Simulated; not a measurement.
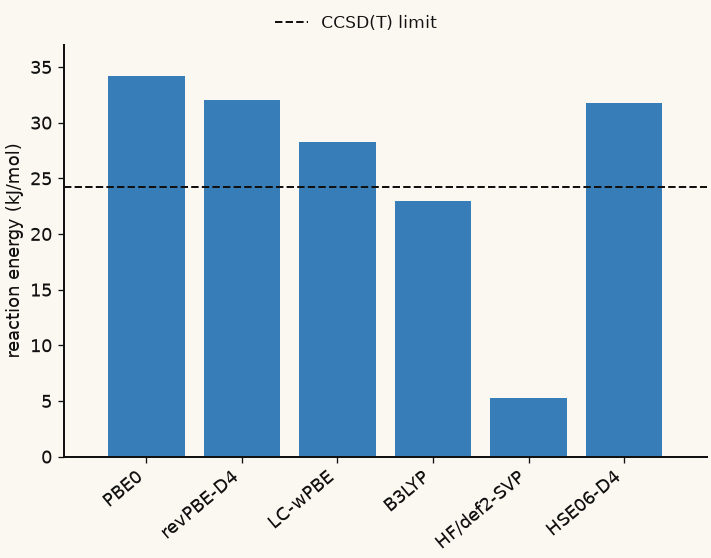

Electronic reaction energy of SiPH₄F (F[SiH2]P) + CH₅NSi (C1N[SiH2]1) → CH₆NPSi (PN1C[SiH2]1) + SiH₃F (F[SiH3]) (SMILES in brackets) at several levels (functionals in def2-TZVPP unless a basis is named), isolated molecules at PBE0-D4 triple-zeta geometries, minima by their frequencies, no zero-point or thermal terms. The line is frozen-core CCSD(T) at the basis limit (MP2 extrapolated from triple and quadruple zeta, plus CCSD(T) less MP2 in a smaller set). No dispersion term is added to PBE0, LC-wPBE and B3LYP. The distance of HF/def2-SVP to the limit includes basis error.

Question: Which level comes closest to the line (CCSD(T) limit), and which misses most?

Answer: Closest B3LYP (22.9 kJ/mol), against 24.2 kJ/mol; farthest HF/def2-SVP (5.2 kJ/mol).

Question: Give the values.

Answer:
| level | kJ/mol | less CCSD(T) limit |
| --- | --- | --- |
| PBE0 | 34.2 | 10.0 |
| revPBE-D4 | 32.0 | 7.8 |
| LC-wPBE | 28.3 | 4.1 |
| B3LYP | 22.9 | −1.3 |
| HF/def2-SVP | 5.2 | −19.0 |
| HSE06-D4 | 31.8 | 7.6 |
| CCSD(T) limit | 24.2 | 0.0 |
